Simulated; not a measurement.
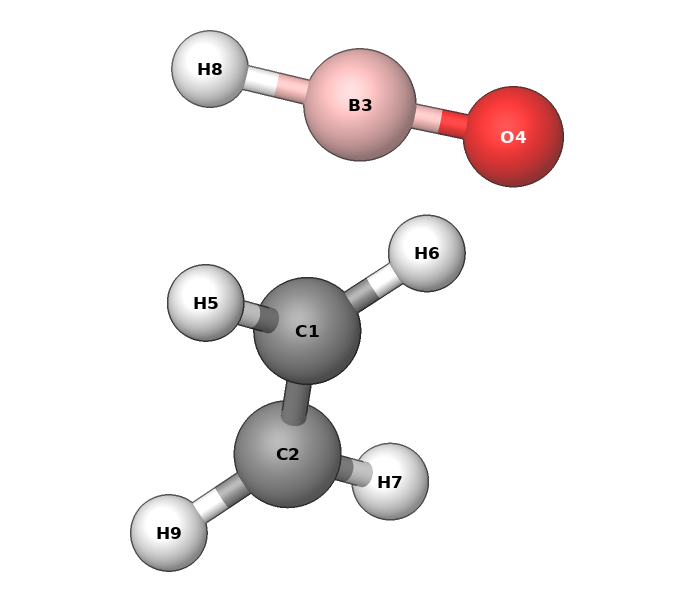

The computed structure is the end point of a PBE-D4/def2-SVP optimisation. No frequency run is at hand to confirm it as a minimum.

Estimate the angles C2–C1–H5, C2–C1–H6, C1–C2–H7, C1–C2–H9, O4–B3–H8.

```csv
angle,degrees
C2–C1–H5,121.9
C2–C1–H6,121.3
C1–C2–H7,121.3
C1–C2–H9,121.8
O4–B3–H8,177.5
```

Time and hardware: the run behind this (9 atoms in its input) took 43 s of wall time on 2 threads of Arm Neoverse V1. The host was shared with other jobs. The program was a development build.
